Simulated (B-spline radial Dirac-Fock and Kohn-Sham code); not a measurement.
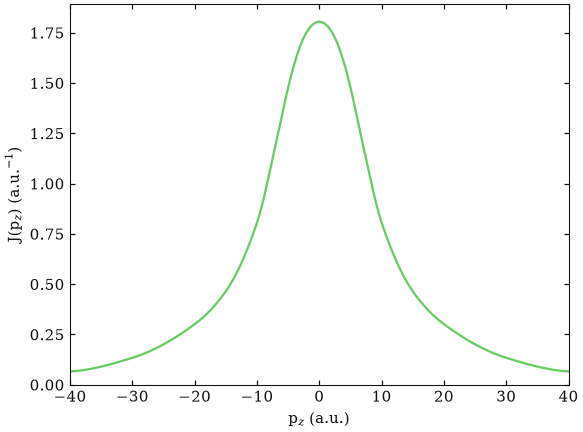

The total Compton profile J(pz). It refers to curium in charge state +49 (Cm⁴⁹⁺) ([Kr] 4d10 4f1). The calculation used the impulse approximation on the Dirac–Fock momentum density (average of configuration) (a B-spline radial code).

What is the peak value?

Answer. J(0) = 1.80 a.u.⁻¹.
